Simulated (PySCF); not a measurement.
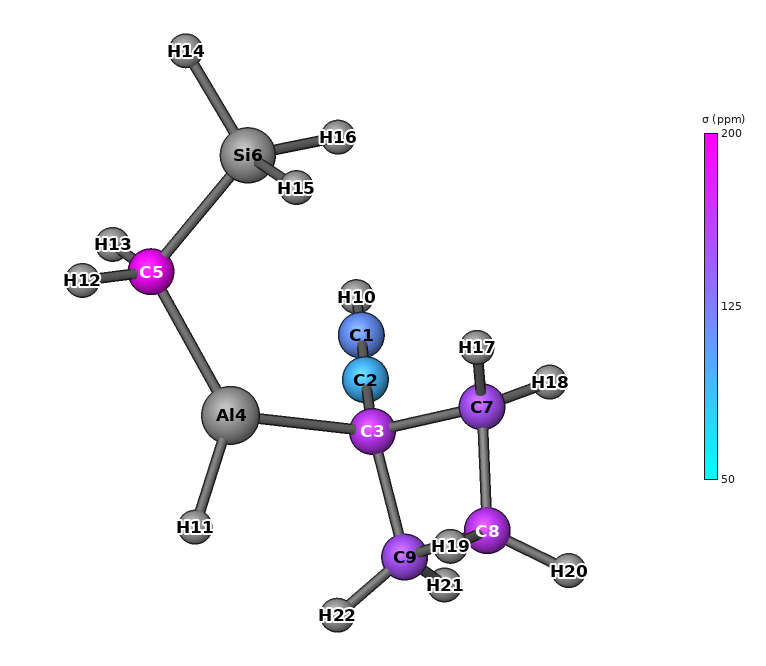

Atoms are coloured by their isotropic NMR shieldings (C only, the others grey). The computed structure is the end point of a GFN2-xTB optimisation. No frequency run is at hand to confirm it as a minimum. Level of theory: GIAO PBE0/pcSseg-1 NMR shielding, non-relativistic, gas phase (PySCF 2.14.0).

List the isotropic NMR shieldings of the C atoms.

| atom | σ (ppm) |
| --- | --- |
| C1 | 111.7 |
| C2 | 91.2 |
| C3 | 166.0 |
| C5 | 194.4 |
| C7 | 151.8 |
| C8 | 166.6 |
| C9 | 151.3 |

The geometry is semi-empirical. Around Al, Si such bond lengths and angles can be off by a tenth of an ångström or more and by several degrees, and values that hang on the shape move with them.

Run time: the PBE0/pcSseg-1 NMR shielding run behind this (22 atoms in its input) took 2 min on one thread of Arm Neoverse N1, with a peak memory of 1.1 GiB. The host was shared with other jobs, which can slow a run.
